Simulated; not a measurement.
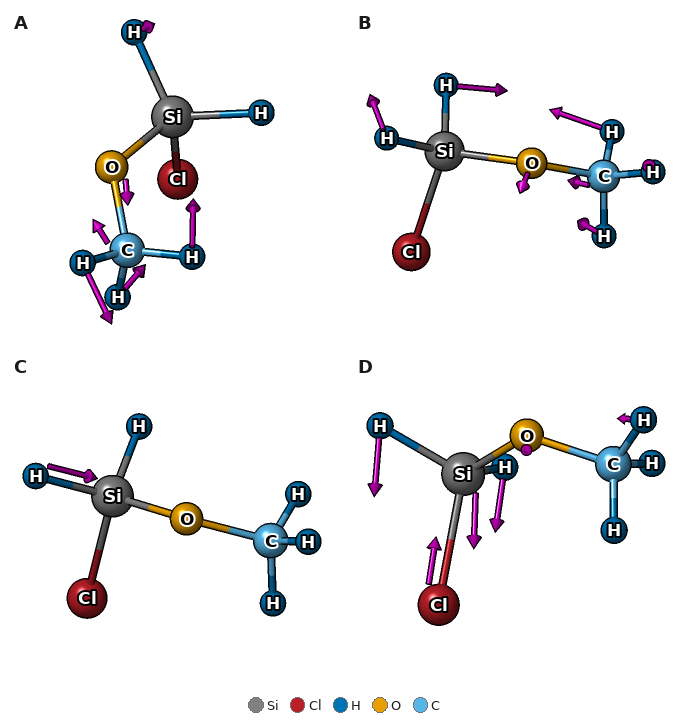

4 normal modes of one molecule or complex, as arrows. Harmonic vibrations computed with RKS PBE0-D4/def2-TZVP at a stationary point of the same level.

Question: Match the panels to the wavenumbers 188 cm⁻¹, 538 cm⁻¹, 1155 cm⁻¹, 2285 cm⁻¹.

Answer: A: 1155 cm⁻¹
B: 188 cm⁻¹
C: 2285 cm⁻¹, Si–H stretching
D: 538 cm⁻¹, Cl–Si stretching

The PBE0-D4/def2-TZVP vibrational analysis behind this (9 atoms in its input) took 67 s on 4 threads (processor not recorded). The program was a development build.
